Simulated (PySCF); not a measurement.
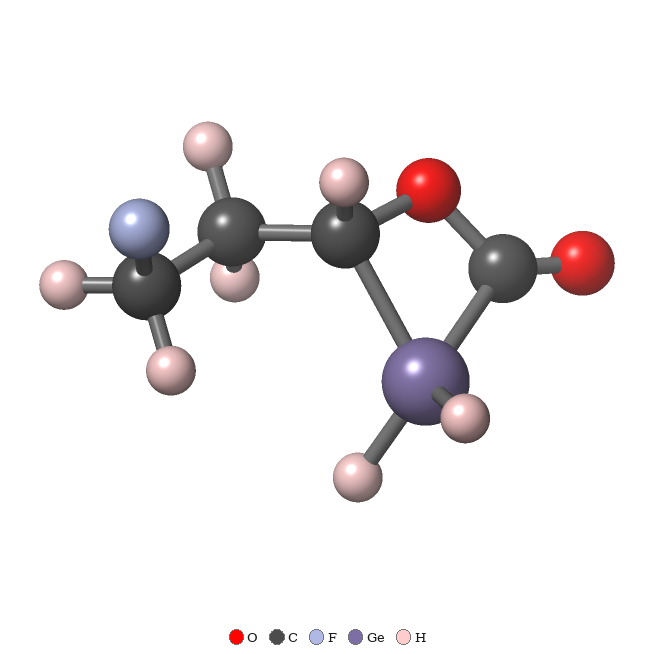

The geometry was computed by an optimisation with GFN2-xTB. No frequency run is at hand to confirm it as a minimum. Properties computed with B3LYP/def2-SVPD, gas phase (PySCF 2.14.0). Excitations: vertical, linear response.

Give the dipole moment at this level.

3.49 D.

What is the brightest of the 8 lowest singlets?

5.61 eV.

What is the mean static polarisability?

86.3 bohr³.

Give the lowest vertical singlet excitation at this level.

5.03 eV.

The geometry is semi-empirical. Around Ge such bond lengths and angles can be off by a tenth of an ångström or more and by several degrees, and values that hang on the shape move with them.

Cost: the TDDFT B3LYP/def2-SVPD run behind this (15 atoms in its input) needed 33 s of wall time on one thread of AMD EPYC 9R45, with a peak memory of 0.93 GiB. The host was shared with other jobs, which can slow a run.
